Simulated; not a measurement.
## Phonon calculation, with input and output: TlPb$_{2}$

The run: phonon calculation of TlPb$_{2}$ (R-3m, 3 atoms in the cell). Method and program: DFT PBE, scalar-relativistic, plane waves, PAW.

The structure was made by a generator, so it may or may not be a known phase.

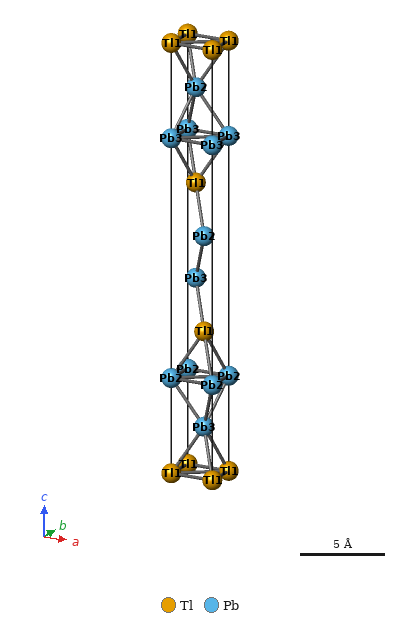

*The structure as given in the input (ball-and-stick view of the cell 3 times as large as that of the calculation, set on its symmetry axes, seen slightly off an axis; atoms are numbered from 1 in the order of the input).*

Near neighbours in the crystal (not all of them lie inside the picture): Tl has 6 Pb at 3.58 Å and 6 Tl at 3.55 Å; Pb has 9 Pb at 3.53 to 3.55 Å and 3 Tl at 3.58 Å.

### Input
```yaml
crystal:
  lattice:
    - [1.7769563331, 1.0259262173, 8.7449383361]
    - [-1.7769563331, 1.0259262173, 8.7449383361]
    - [0.0, -2.0518524345, 8.7449383361]
  atoms:
    - { symbol: Tl, position: [0.0, 0.0, 0.0] }
    - { symbol: Pb, position: [0.2213658477, 0.2213658477, 0.2213658477] }
    - { symbol: Pb, position: [0.7786341523, 0.7786341523, 0.7786341523] }
basis:
  ecutwfc: 420
kpoints:
  mp_grid: { grid: [18, 18, 18] }
hamiltonian:
  xc: pbe
scf:
  occupations: { method: fermi_dirac, width: 0.15 }
output:
  eigenvalues: true
phonons:
  method: dfpt
  eigenvectors: true
  qmesh: [2, 2, 2]
  temperatures: { t_max: 1000, t_step: 100 }
  qpath:
    path:
      - [[0.0, 0.0, 0.0], [0.5, 0.5, 0.5], [0.82415788, 0.17584212, 0.5]]
      - [[0.5, -0.17584212, 0.17584212], [0.5, 0.0, 0.0], [0.0, 0.0, 0.0], [0.33792106, -0.33792106, 0.0]]
      - [[0.66207894, 0.0, 0.33792106], [0.5, 0.0, 0.5], [0.0, 0.0, 0.0]]
    npoints: 8
```

Machine: 1 thread of Arm Neoverse V2, 24 GiB of memory available, shared host.

Launched with:
```bash
dft run input.yaml --threads 1 --pin off --max-ram 2560MiB --backend cpu --events-out ev --progress --plain --runs-dir out
```

### What the program printed
```
band count auto-derived: 26 (N_el = 41.0; filled up to band 21; 25 by the electrons, moments and atoms)
Engine: dft, aarch64-unknown-linux-gnu
Pseudopotentials: kind: paw
Pseudopotential: Tl, paw, valence charge 13, recommended cutoff 420 eV (normal), Tl.paw
Pseudopotential: Pb, paw, valence charge 14, recommended cutoff 420 eV (normal), Pb.paw
Functional definition: PBE
  parameter kappa = 0.804
  parameter beta = 0.06672455060314922
  exchange = pbe_x(kappa = kappa, mu = beta*pi^2/3)
  correlation = pbe_c(beta = beta)
Error: memory limit exceeded: the `cold-start seed` phase of `dfpt pair set` needs 5.36 GiB against the run's memory maximum of 2.50 GiB; largest carriers: wavefunctions 4.23 GiB, plane-wave basis 0.74 GiB, unmodelled-tail allowance 0.28 GiB, source scf tables 0.11 GiB, fft grid 0.01 GiB; this run sums exchange and correlation above basis.xc_grid: 1 (its plan line states the level, which a resume's fixed deck keeps): xc box scratch, where this phase holds it, is freed by typing basis.xc_grid: 1 where that is served, the dense box, on which forces and the stress change with where the atoms sit on the grid; above 1 it holds sets of fields, each of the dense FFT grid's size, one where xc_sum_sets_ram_shed is told, and more where that grid is small for the threads, which a lower --threads can ease, or where more sets divide its points along the first axis more evenly among the threads; basis.xc_grid: 2 can take less where it holds more than four sets; beside a kernel that the sum folds it holds no such fields, which stand under nonlocal-correlation fold; on files that bring a core charge a lower level frees more under converged xc re-evaluation or converged xc re-evaluation excess, where this phase holds it, and far more under ion tables or, behind the SCF, source scf tables, which hold that charge on the exchange–correlation grid, the cube of the level in points for each point of the dense grid (where the key is left out runs that use forces, runs that use the stress, dielectric runs by a finite field, finite-displacement phonons, runs of phonons.displacement_patterns under a GGA or a meta-GGA, phonons by method: dfpt, dielectric runs by the response, runs on support functions, runs on PAW files under a meta-GGA or a hybrid on one, runs at kind: all_electron or under a hybrid on a GGA, runs under a text's formulas of a gradient, and runs on PAW files that evaluate rPW86 or Becke's exchange or LYP's correlation can take a finer level, which can go by the root key accuracy; a number is taken as typed; a frozen pass over a finer state takes that state's level too); a lower level also moves a phonon response's frequencies, a U that a linear-response series measures and a field's Born charges, by the response (dielectric, § Limitations, in the input reference) or by a finite field; with basis.ecutrho_ratio left out a phonons.method: dfpt run under a GGA can take a denser grid at level 1, and more memory; under checkpoint.post_process_only, output.atomic_orbital_hamiltonian's pass stands at its saved state's level: that level is lowered only in the run that saves the state, and a lower --threads takes less chiefly on a dense grid that is small for the threads; a later phase of this entry needs more than this one; these 26 bands are the automatic count; the count by the electrons, moments and atoms is 25; an scf.n_extra_bands on which a cell solves 25 bands in all can need less memory (or more, where it leaves more of the atoms' orbitals to be made) and can leave out the levels over it with their charge, which can shift the free energy and, with no warning, what is differenced from one; at the wavevector (0, -0.5, -0.5) of phonons.qmesh, the only one beyond the zone centre that is priced ahead; wavefunction blocks cannot be spilled: a `phonons` calculation is not among those that spill (`scf`, `evaluate`, and `md` and `relax` at a fixed cell)
with nothing else changed it takes a maximum of at least 5.37 GiB, with nothing to spare, and 5.91 GiB leaves up to a tenth: --max-ram 5.91GiB where that set the maximum, else more of the term that did, and with no share typed, where 5.91 GiB is over 0.88 of the host's memory or its container's limit, a share of 0.88 or more that holds the maximum too (--max-ram-frac F), where one does; The budget is ten elevenths of this run's memory maximum, which was set by `override`, `--max-ram`. Only more of that lifts it, as far as the next of its terms, where there is one: `probe`, the memory found free on the host or within its container's limit (plus what this process already holds); `hard-limit-fraction`, `--max-ram-frac`'s share of the host's memory or its container's limit, at most the whole. Or run on fewer --threads (every phase holds memory for each worker), or reduce the deck (k-points, bands, cutoff, basis.xc_grid; a resume cannot: its deck is fixed); --dry-run prints the memory plan (there is none under scf.eigensolver.kind: dense, nor of a phonons: deck that is refused for the q-mesh of its integrals; under relax.cell it leaves out what runs after the relaxation; the manual's page Python interface lists what else it leaves out, under The engine at run.memory_plan())
```

### Outcome

| quantity | value |
| --- | --- |
| outcome | refused by the program |
| space group (tolerance 0.01 Å) | R-3m (166) |

### Diagnosis

The program refused the input: “memory limit exceeded: the `cold-start seed` phase of `dfpt pair set` needs 5.36 GiB against the run's memory maximum of 2.50 GiB; largest carriers: wavefunctions 4.23 GiB, plane-wave basis 0.74 GiB, unmodelled-tail allowance 0.28 GiB, source scf tables 0.11 GiB, fft grid 0.01 GiB …” Results for this metal are sensitive to the k-point mesh.

Time and hardware: the PBE phonon run behind this lasted 22 s of wall time on one thread of Arm Neoverse V2. The machine was shared, so the time is rough. The program was a development build.
